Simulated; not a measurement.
# Relaxation around N on the S site in MgS

N on the S site in MgS, a crystal with space group F4̄3m: neutral, in a supercell of 32 atoms whose total spin moment was set to 1 μB. The atoms were relaxed with PBEsol.

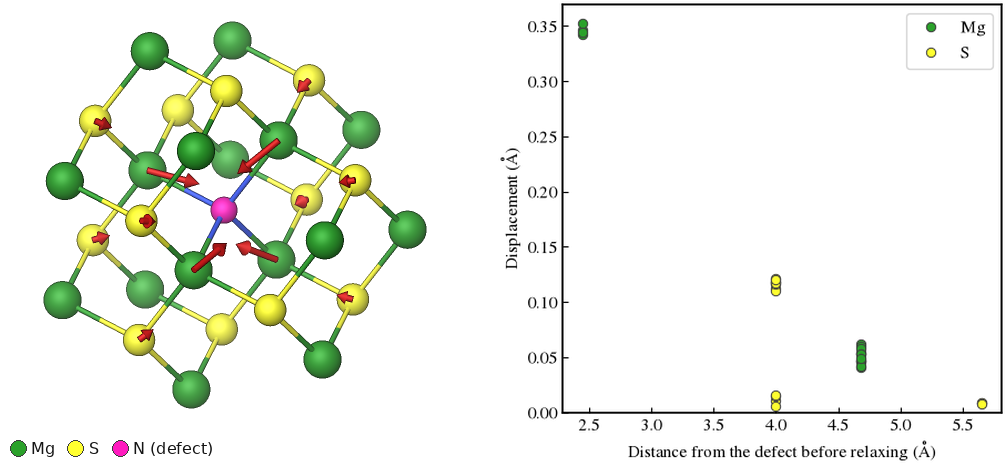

Left: the surroundings of the defect before relaxing, with arrows 4 times as long as the displacements. Right: how far each other atom moves.

The nearest neighbours of the N atom are four Mg. Their distance from it shrinks from 2.45 to 2.12 Å on average. The largest displacement of another atom is 0.35 Å; beyond 4.9 Å, half the shortest distance between a defect and its periodic image, no atom moves by more than 0.01 Å.

Measured cost: 28 s on 4 threads of Arm Neoverse V2, shared host (relaxation of atoms, PBEsol, spin-polarised, Mg16S15N, 32 atoms, k-mesh 1×1×1, cutoff 420 eV).
